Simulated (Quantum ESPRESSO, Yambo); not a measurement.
# A GW chain in Yambo: MgF2 (1T monolayer), part 2 of 2

How does a plane-wave GW calculation on MgF2 (1T monolayer) run from the first input to the gap?

Quantum ESPRESSO 7.5 and Yambo 5.3.0; PBE and many-body steps on it, plane waves. Known limits of the many-body steps: not at the basis limit.

So far. Step 3 (Bands along the symmetry lines): The gap is 7.616 eV, as in the run before at this level. Step 4 (Empty states on the mesh, 9×9×1 mesh, 65 bands): On this mesh the gap is 7.624 eV.

## (5) Conversion and set-up

This step: Yambo 5.3.0; conversion and set-up on PBE, plane waves, norm-conserving pseudopotentials.

The states are converted to the many-body program's format and the q mesh is built.

On the command line:

```bash
> (cd o/x.save; p2y > p2y.log; mv SAVE ../..); yambo > setup.log
```

The log of the run:

```text
 Yambo, version 5.3.0

 [02] CORE Variables Setup
 =========================

  [02.01] Unit cells
  ==================

  Cell kind             :  HCP
  Atoms in the cell     :  Mg  F
  number of Mg atoms    :  1
  number of F  atoms    :  2

  List of atomic masses
  Mass of Mg    :  24.30500
  Mass of F     :  18.99800

  List of atomic coordinates    : [cc]
  Mg1       :   0.00000   0.00000  13.22808  order 1
  F1       : -0.60524E-09   3.3519       15.031      order 2
  F2       :   2.90281   1.67594  11.42482  order 3

  Alat factors          :   5.80561   5.02781  26.45617 [a.u.]
  Direct lattice volume :  772.2430 [a.u.]
  Direct lattice vectors:  A[ 1 ]  A[ 2 ]  A[ 3 ]
   A[ 1 ]:   1.0000      0.11276E-09   0.0000      [iru]
    5.8056      0.56692E-09   0.0000      [cc]
   A[ 2 ]: -0.500000  1.000000  0.000000  [iru]
  -2.902807  5.027810  0.000000  [cc]
   A[ 3 ]:  0.000000  0.000000  1.000000  [iru]
    0.00000   0.00000  26.45617  [cc]

  Recip. lattice volume :  0.321207 [a.u.]
  Recip. lattice vectors:  B[ 1 ]  B[ 2 ]  B[ 3 ]
   B[ 1 ]:  1.000000  0.500000  0.000000  [iku]
   1.082260  0.624843 -0.000000  [cc]
   B[ 2 ]: -0.11276E-09   1.0000       0.0000      [iku]
  -0.12203E-09   1.2497       0.0000      [cc]
   B[ 3 ]:  0.000000  0.000000  1.000000  [iku]
   0.000000 -0.000000  0.237494  [cc]

  [02.02] Symmetries
  ==================

  Inversion symmetry    : yes
  Spatial inversion     : yes
  Inversion index       :   7
  K-space Time-reversal : no
  Magnetic symmetries   : no
  Group table correct   : yes
  Symmetries units      :  [cc]

   [S  1]:   1.0000      0.15437E-25   0.0000      0.16648E-15   1.0000       0.0000       0.0000       0.0000       1.0000
   [S  2]:   1.0000      0.19530E-09   0.0000      0.18793E-09  -1.0000       0.0000       0.0000       0.0000      -1.0000
   [S  3]: -0.500000  0.866025  0.000000 -0.866025 -0.500000  0.000000  0.000000  0.000000  1.000000
[...]
[S 11]:  0.500000  0.866025  0.000000  0.866025 -0.500000  0.000000  0.000000  0.000000  1.000000
   [S 12]:  0.500000 -0.866025  0.000000 -0.866025 -0.500000  0.000000  0.000000  0.000000  1.000000

  [02.03] Reciprocal space
  ========================

  nG shells         :   3339
  nG charge         :   69021
  nG WFs            :  10733
  nC WFs            :   8682
  G-vecs. in first 80 shells:  [ Number ]
     1    3    5    7    9   11   17   29   41
    43   55   67   69   81   93   95  107  109
   115  127  139  151  163  175  177  189  201
[...]
777   789   801   825   837   849   861   873
  ...
  Shell energy in first 80 shells:  [ mHa ]
[...]
5754.98      5917.23      5943.61      6171.05      6308.40      6345.39      6403.62      6481.27      6535.84
    6847.89      7027.72      7055.92      7108.67      7126.25      7140.53      7184.48      7219.65      7270.92
[...]
WF components:   8598
  K [ 3]         [rlu]:  0.64487E-26  0.22222       0.0000
         WF components:   8606
[...]
K [ 8]         [rlu]:  0.111111  0.333333  0.000000
[...]
K [ 9]         [rlu]:  0.111111  0.444444  0.000000
[...]
K [10]         [rlu]:  0.222222  0.222222  0.000000
[...]
K [11]         [rlu]:  0.222222  0.333333  0.000000
         WF components:   8662
  K [12]         [rlu]:  0.333333  0.333333  0.000000
         WF components:   8646

  [02.05] Energies & Occupations
  ==============================

  [X] === General ===
  [X] Electronic Temperature                        :  0.000000  0.000000 [eV K]
  [X] Bosonic    Temperature                        :  0.000000  0.000000 [eV K]
  [X] Finite Temperature mode                       : no
  [X] El. density                                   :  0.20973E+24 [cm-3]
  [X] Fermi Level                                   : -6.480783 [eV]

  [X] === Gaps and Widths ===
  [X] Conduction Band Min                           :  7.624131 [eV]
  [X] Valence Band Max                              :  0.000000 [eV]
  [X] Filled Bands                                  :  12
  [X] Empty Bands                                   :   13   65
  [X] Direct Gap                                    :  7.849246 [eV]
  [X] Direct Gap localized at k                     :  1
  [X] Indirect Gap                                  :  7.624131 [eV]
  [X] Indirect Gap between kpts                     :   7   1
  [X] Last valence band width                       :  0.264435 [eV]
  [X] 1st conduction band width                     :  6.246490 [eV]

  E @ K [ 1]:  [eV]
  -70.77950 -37.57147 -37.52490 -37.52490 -20.10028 -19.26748  -1.97010  -0.97744
[...]
occ @ K [ 1]
[...]
E @ K [ 2]:  [eV]
[...]
occ @ K [ 2]
[...]
E @ K [ 3]:  [eV]
[...]
occ @ K [ 3]
[...]
E @ K [ 8]:  [eV]
[...]
occ @ K [ 8]
[...]
E @ K [ 9]:  [eV]
[...]
occ @ K [ 9]
[...]
E @ K [10]:  [eV]
[...]
occ @ K [10]
[...]
E @ K [11]:  [eV]
[...]
occ @ K [11]
[...]
E @ K [12]:  [eV]
[...]
occ @ K [12]
[...]
2.000000  2.000000  2.000000  2.000000  0.000000  0.000000  0.000000  0.000000
   0.000000  0.000000  0.000000  0.000000  0.000000  0.000000  0.000000  0.000000

 [03] Transferred momenta grid and indexing
 ==========================================

 IBZ Q-points                                      :  12
 BZ  Q-points                                      :   81

 K/Q-points units:
 rlu = crystal or reduced units; cc = cartesian coordinates; iku = interal k-units

 Q [ 1]         [rlu]:  0.000000  0.000000  0.000000
 Q [ 2]         [rlu]:  0.21360E-16  0.11111       0.0000
 Q [ 3]         [rlu]:  0.42720E-16  0.22222       0.0000
[...]
Q [ 8]         [rlu]:  0.111111  0.333333  0.000000
 Q [ 9]         [rlu]:  0.111111  0.444444  0.000000
 Q [10]         [rlu]:  0.222222  0.222222  0.000000
 Q [11]         [rlu]:  0.222222  0.333333  0.000000
 Q [12]         [rlu]:  0.333333  0.333333  0.000000

  [03.01] X indexes
  =================

   [03.01.01] Sigma indexes
   ========================

 [06] Game Over & Game summary
```

## (6) Screening and self-energy, 9×9×1 mesh, 65 bands, screening to 108.8 eV

Now the one-shot GW correction: screening in the RPA, then the self-energy of the levels asked for.

This step: G0W0 on PBE, plane waves, norm-conserving pseudopotentials.

gw1.in reads:

```
HF_and_locXC
gw0
dyson
ppa
em1d
rim_cut
rim_w
RandQpts= 3000000
RandGvec= 100 RL
CUTGeo= "slab z"
RandGvecW= 9 RL
EXXRLvcs= 76 Ry
VXCRLvcs= 304 Ry
Chimod= "HARTREE"
% BndsRnXp
 1 | 65 |
%
NGsBlkXp= 8 Ry
% LongDrXp
 1 | 1 | 0 |
%
% GbndRnge
 1 | 65 |
%
DysSolver= "n"
ExtendOut
PPAPntXp= 27.21138 eV
% QPkrange
 1 | 12 | 7 | 17 |
%
```

On the command line:

```bash
> OMP_NUM_THREADS=1 mpirun -n 4 yambo -F gw1.in -J gw1 -C gw1 > gw1.log
```

The log of the run:

```text
 Yambo, version 5.3.0

 [02] CORE Variables Setup
 =========================

  [... cell, symmetries and grids as in the set-up ...]

  [02.05] Energies & Occupations
  ==============================

  [X] === General ===
  [X] Electronic Temperature                        :  0.000000  0.000000 [eV K]
  [X] Bosonic    Temperature                        :  0.000000  0.000000 [eV K]
  [X] Finite Temperature mode                       : no
  [X] El. density                                   :  0.20973E+24 [cm-3]
  [X] Fermi Level                                   : -6.480783 [eV]

  [X] === Gaps and Widths ===
  [X] Conduction Band Min                           :  7.624131 [eV]
  [X] Valence Band Max                              :  0.000000 [eV]
  [X] Filled Bands                                  :  12
  [X] Empty Bands                                   :   13   65
  [X] Direct Gap                                    :  7.849246 [eV]
  [X] Direct Gap localized at k                     :  1
  [X] Indirect Gap                                  :  7.624131 [eV]
  [X] Indirect Gap between kpts                     :   7   1
  [X] Last valence band width                       :  0.264435 [eV]
  [X] 1st conduction band width                     :  6.246490 [eV]

 [03] Transferred momenta grid and indexing
 ==========================================

 IBZ Q-points                                      :  12
 BZ  Q-points                                      :   81

 K/Q-points units:
 rlu = crystal or reduced units; cc = cartesian coordinates; iku = interal k-units

 Q [ 1]         [rlu]:  0.000000  0.000000  0.000000
 Q [ 2]         [rlu]:  0.21360E-16  0.11111       0.0000
 Q [ 3]         [rlu]:  0.42720E-16  0.22222       0.0000
 Q [ 4]         [rlu]:  0.64080E-16  0.33333       0.0000
 Q [ 5]         [rlu]:  0.85440E-16  0.44444       0.0000
 Q [ 6]         [rlu]:  0.111111  0.111111  0.000000
 Q [ 7]         [rlu]:  0.111111  0.222222  0.000000
 Q [ 8]         [rlu]:  0.111111  0.333333  0.000000
 Q [ 9]         [rlu]:  0.111111  0.444444  0.000000
 Q [10]         [rlu]:  0.222222  0.222222  0.000000
 Q [11]         [rlu]:  0.222222  0.333333  0.000000
 Q [12]         [rlu]:  0.333333  0.333333  0.000000

 [04] Coloumb potential Random Integration (RIM)
 ===============================================

 Performing RIM of v_slab

  [04.01] RIM initialization
  ==========================

  * Diagonal components only detected *

  8 x (sBL volume)        :  0.031724 [a.u.]
  sBZ random points       :  3000000
  Points outside the sBZ  :  24000829
  RL volume               :  0.321207 [a.u.]
  Integrated volume       :  0.321196 [a.u.]

  [04.02] RIM integrals
  =====================

  Gamma point sphere radius             :  0.032603 [a.u.]
  Points outside the sphere             :  2398884
  [Int_sBZ(q=0) 1/q^2]*(Vol_sBZ)^(-1/3) =:  7.285841
                                 should be <:  7.795600

  Summary of Coulomb integrals for non-metallic bands |Q|[au] RIM/Bare

  Q [1] 0.100000E-4 0.934609 * Q [2] 0.138854 0.915520
  Q [6] 0.240502 0.995048 * Q [3] 0.277708 1.004072
  Q [7] 0.367373 1.010918 * Q [4] 0.416562 1.010902
  Q [10] 0.481004 1.009718 * Q [8] 0.500645 1.009284
  Q [5] 0.555416 1.008050 * Q [11] 0.605251 1.007006
  Q [9] 0.636309 1.006433 * Q [12] 0.721507 1.005101
  Non-periodic chartesian directions : none
  Optical renormalization            :  26.45617 [au]
  Polarizability dimension           : length

 [05] Coloumb potential CutOffslab
 =================================

 Cut directionsZ
 Slab Cutoff:Z
 Symmetry test passed : yes

 [06] Dipoles
 ============

  [06.01] Setup: observables and procedures
  =========================================

 [07] Dynamic Dielectric Matrix (PPA)
 ====================================

 [WR./gw1//ndb.pp]---------------------------------------------------------------
  Brillouin Zone Q/K grids (IBZ/BZ)                :   12   81   12   81
  RL vectors                                       :  10741 [WF]
  Coulomb cutoff potential                         : slab z
  Electronic Temperature                           :  0.000000 [K]
  Bosonic    Temperature                           :  0.000000 [K]
  PPA    diel. fun.  energies                      : Perdew, Burke & Ernzerhof(X)+Perdew, Burke & Ernzerhof(C)
  wavefunctions                                    : Perdew, Burke & Ernzerhof(X)+Perdew, Burke & Ernzerhof(C)
  Global Gauge                                     : length
  X matrix size                                    :  307
  X band range                                     :    1   65
  X e/h energy range                               : -1.000000 -1.000000 [eV]
  X Time ordering                                  : R
  X Hxc Kernel                                     : HARTREE
  X Drude frequency                                :  0.000000  0.000000
  X poles                                          :  100.0000 [o/o]
  RL vectors in the sum                            :  10741
  [r,Vnl] included                                 : yes
  Field direction                                  :  0.707107E-5  0.707107E-5   0.00000
  BZ energy Double Grid                            : no
  BZ energy DbGd points                            : 0
  BZ Q point size factor                           : -1.000000
  X Optical Averaged directions                    : none

 [08] Local Exchange-Correlation + Non-Local Fock
 ================================================

 [VXC] Plane waves :   69021
 [EXS] Plane waves :   8533

 QP @ state[ 1 ] K range:   1  12
 QP @ state[ 1 ] b range:   7  17

 [xc] Functional : Perdew, Burke & Ernzerhof(X)+Perdew, Burke & Ernzerhof(C)
 [xc] LIBXC used to calculate xc functional
  PP Number of Atomic Species                      :  2
  NLCC RL compoments                               :   69021
  PP Number of Atomic Species                      :  2
  NLCC RL compoments                               :   69021

 [xc] E_xc :  -17.33391 [Ha]
      E_xc :  -34.66782 [Ry]

  Local XC kind (lXC) : Perdew, Burke & Ernzerhof(X)+Perdew, Burke & Ernzerhof(C)
  Non-Local XC kind (nlXC) : Hartree-Fock

  Corrections @ K [1] :  [eV]
 <7|nlXC|7> = -28.41862 -0.39020E-17 <7|lXC|7> = -20.16046 -0.37763E-15
 <8|nlXC|8> = -29.97972  0.10946E-16 <8|lXC|8> = -22.10499 -0.18882E-15
 <9|nlXC|9> = -29.97974  0.64040E-17 <9|lXC|9> = -22.10499  0.000000
 <10|nlXC|10> = -30.54675 -0.24639E-17 <10|lXC|10> = -22.86581  0.000000
 <11|nlXC|11> = -30.54677 -0.24202E-17 <11|lXC|11> = -22.86580 -0.37763E-15
 <12|nlXC|12> = -29.48267 -0.13983E-16 <12|lXC|12> = -21.69977  0.37763E-15
 <13|nlXC|13> = -4.782369  0.10563E-17 <13|lXC|13> = -8.658478  0.37763E-15
 <14|nlXC|14> = -2.763956 -0.21812E-18 <14|lXC|14> = -5.375447  0.000000
 <15|nlXC|15> = -0.876545  0.81039E-19 <15|lXC|15> = -1.731053 -0.23602E-16
 <16|nlXC|16> = -2.145213  0.46945E-18 <16|lXC|16> = -4.473518 -0.18882E-15
[...]
Corrections @ K [2] :  [eV]
[...]
Corrections @ K [3] :  [eV]
[...]
Corrections @ K [4] :  [eV]
[...]
Corrections @ K [5] :  [eV]
[...]
[... 6 further k-points ...]
  Corrections @ K [12] :  [eV]
[...]
<13|nlXC|13> = -6.252477  0.90057E-18 <13|lXC|13> = -11.41802  0.000000
 <14|nlXC|14> = -5.830032 -0.23134E-18 <14|lXC|14> = -10.91038  0.47204E-16
 <15|nlXC|15> = -5.830013 -0.41398E-18 <15|lXC|15> = -10.91034 -0.14161E-15
 <16|nlXC|16> = -3.318110 -0.10961E-18 <16|lXC|16> = -7.431930  0.23602E-16
 <17|nlXC|17> = -1.452271  0.77043E-19 <17|lXC|17> = -4.402244  0.70806E-16

  [08.01] Hartree-Fock occupations report
  =======================================

  [Hartree-Fock] === General ===
  [Hartree-Fock] Electronic Temperature             :  0.000000  0.000000 [eV K]
  [Hartree-Fock] Bosonic    Temperature             :  0.000000  0.000000 [eV K]
  [Hartree-Fock] Finite Temperature mode            : no
  [Hartree-Fock] El. density                        :  0.20973E+24 [cm-3]
  [Hartree-Fock] Fermi Level                        : -6.480783 [eV]

  [Hartree-Fock] === Gaps and Widths ===
  [Hartree-Fock] Conduction Band Min                :  11.50024 [eV]
  [Hartree-Fock] Valence Band Max                   : -7.810243 [eV]
  [Hartree-Fock] Filled Bands                       :  12
  [Hartree-Fock] Empty Bands                        :   13   65
  [Hartree-Fock] Direct Gap                         :  19.50825 [eV]
  [Hartree-Fock] Direct Gap localized at k          :  1
  [Hartree-Fock] Indirect Gap                       :  19.31048 [eV]
  [Hartree-Fock] Indirect Gap between kpts          :  3  1
  [Hartree-Fock] Last valence band width            :  0.365627 [eV]
  [Hartree-Fock] 1st conduction band width          :  7.535927 [eV]

 [09] Dyson equation: Newton solver
 ==================================

  [09.01] RIM-W interpolation
  ===========================

  [WARNING] RIM-W works only for 2D semiconductors with slab cutoff
  Found compatible q grid: 2D
  q_min[ 1 ]:  0.11111      0.39148E-11   0.0000     [rlu]
   0.111111  0.055556  0.000000 [iku]
  q_min[ 2 ]:  0.94594E-12  0.11111       0.0000     [rlu]
  -0.11583E-10  0.11111       0.0000     [iku]
  G-vectors :   9
  G-vectors loaded:   61
  Number of interpolated frequencies:  2

  Evaluating coefficients q = 0
  Evaluating coefficients q = 0

  [09.02] RIM-W integrals
  =======================

  8 x (sBL volume)        :  0.031724 [a.u.]
  sBZ random points       :  3000000
  Points outside the sBZ  :  24000829
  RL volume               :  0.321207 [a.u.]
  Integrated volume       :  0.321196 [a.u.]

  [09.03] RIM integrals
  =====================

  Comparison between head Wc = W - v averages: < Wc > [au] RIM-W/RIM

   < -Wc [Q = 1] > 0.459880E-2 0.211884E-5 * < -Wc [Q = 2] > 0.001616 0.001589
   < -Wc [Q = 3] > 0.424597E-3 0.420574E-3 * < -Wc [Q = 4] > 0.167104E-3 0.166002E-3
   < -Wc [Q = 5] > 0.815216E-4 0.811583E-4 * < -Wc [Q = 6] > 0.576295E-3 0.571249E-3
   < -Wc [Q = 7] > 0.225668E-3 0.224200E-3 * < -Wc [Q = 8] > 0.106576E-3 0.106109E-3
   < -Wc [Q = 9] > 0.572566E-4 0.570984E-4 * < -Wc [Q = 10] > 0.118220E-3 0.117741E-3
   < -Wc [Q = 11] > 0.659454E-4 0.657870E-4 * < -Wc [Q = 12] > 0.412406E-4 0.411975E-4

  Comparison between head Wc = W - v averages: < Wc > [au] RIM-W/RIM

   < -Wc [G = 1,G`=0] > 0.459880E-2 0.211884E-5 * < -Wc [G = 2,G`=0] >-0.490276E-3  0.00000
   < -Wc [G = 3,G`=0] >-0.490264E-3  0.00000 * < -Wc [G = 4,G`=0] > 0.216492E-4  0.00000
   < -Wc [G = 5,G`=0] > 0.216480E-4  0.00000 * < -Wc [G = 6,G`=0] > 0.897500E-6  0.00000
   < -Wc [G = 7,G`=0] > 0.899597E-6  0.00000 * < -Wc [G = 8,G`=0] >-0.343275E-5  0.00000
   < -Wc [G = 9,G`=0] >-0.343291E-5  0.00000

 [10] G0W0 (W PPA)
 =================

 [  GW  ] Bands range     :    1   65
 [GW/PPA] G damping       :  0.100000 [eV]

 QP @ state[ 1 ] K range:   1  12
 QP @ state[ 1 ] b range:   7  17

  Sc/G bands                                       :    1   65
  Sc/G damping                                     :  0.100000 ev
  Sc bands terminator                              : no
  Sx RL components                                 :   8533

  QP @ state[ 1 ] K range                          :   1  12
  QP @ state[ 1 ] b range                          :   7  17
  GF energies kind                                 : Perdew, Burke & Ernzerhof(X)+Perdew, Burke & Ernzerhof(C)
  GF WF`s kind                                     : Perdew, Burke & Ernzerhof(X)+Perdew, Burke & Ernzerhof(C)
  Xs energies kind                                 : Perdew, Burke & Ernzerhof(X)+Perdew, Burke & Ernzerhof(C)
  Xs WF`s kind                                     : Perdew, Burke & Ernzerhof(X)+Perdew, Burke & Ernzerhof(C)

 [14] Game Over & Game summary
```

Numbers from this step:

```yaml
g0w0_gap_on_the_mesh: 12.81 eV
starting_gap_on_the_mesh: 7.624 eV
k_of_the_valence_top: 0, 0.2222, 0
k_of_the_conduction_bottom: 0, 0, 0
least_direct_g0w0_gap_on_the_computed_points: 13.11 eV
z_at_the_valence_top: 0.8444
z_at_the_conduction_bottom: 0.9289
```

The gap on the mesh goes from 7.62 eV to 12.81 eV, a correction of +5.18 eV.

Limits: finite bands, cutoff and mesh. v1 is the top filled band, c1 the lowest empty one. The levels before and after the correction (eV, zero at the valence-band top of each column):

```csv
,conduction bottom,valence top
Kohn-Sham,7.62,0.00
G0W0,12.81,0.00
```

```csv
,level,energy (eV)
Kohn-Sham,Γ v3-v2,-0.359
Kohn-Sham,Γ v1,-0.225
Kohn-Sham,Γ c1,7.624
Kohn-Sham,Γ c2,9.195
Kohn-Sham,Γ c3,9.905
Kohn-Sham,(0 0.222 0) v3,-0.811
Kohn-Sham,(0 0.222 0) v2,-0.447
Kohn-Sham,(0 0.222 0) v1,0.000
Kohn-Sham,(0 0.222 0) c1,9.096
Kohn-Sham,(0 0.222 0) c2,10.194
Kohn-Sham,(0 0.222 0) c3,10.979
G0W0,Γ v3-v2,-0.318
G0W0,Γ v1,-0.303
G0W0,Γ c1,12.806
G0W0,Γ c2,13.804
G0W0,Γ c3,13.356
G0W0,(0 0.222 0) v3,-0.963
G0W0,(0 0.222 0) v2,-0.446
G0W0,(0 0.222 0) v1,0.000
G0W0,(0 0.222 0) c1,14.404
G0W0,(0 0.222 0) c2,14.803
G0W0,(0 0.222 0) c3,14.573
```

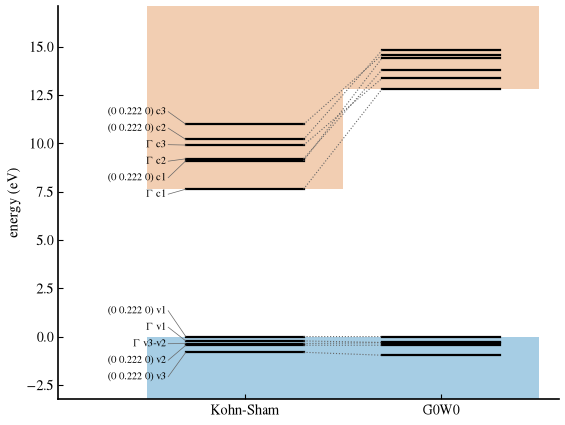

Levels before and after the correction. Shaded: valence and conduction bands.

## (7) Where the time went

Times are wall times on the hardware named with each run, good to a factor of about two.

```csv
step,time,memory (GiB)
ground state,10 s,0.4
bands along the symmetry lines,5.1 s,0.32
empty states on the mesh,9.9 s,0.46
```

## (8) Summary of results

* PBE gap: 7.62 eV, indirect
* G0W0 gap on the mesh: 12.81 eV
* GW settings: 9×9×1 mesh, 65 bands, screening to 108.8 eV, Godby-Needs plasmon pole
* known limits: not at the basis limit

G0W0 moves the gap on the mesh from 7.62 eV to 12.81 eV (+5.18 eV), with Z of 0.84 and 0.93 at the edges. The dearest step here is «screening and self-energy». Bands and cutoff are finite, so the gap is not at the basis limit. The miss can reach some tenths of an eV and take either sign; the mesh is an error of its own.

[Paths, hosts, dates, memory and timing lines, banners, echoed tables and standing remarks are left out of the program output.]

[Logs are printed without paths, hosts, clocks, repeated set-up lines and the standing remarks that a program may print on its own settings, such as how far it seeks lower states.]

[Runs of the session that timed out or met a known fault of the program may be left out.]

[Hosts, paths, dates, database ids (printed as entryN), source tags and the programs' standing remarks are cut or masked in the printed files.]
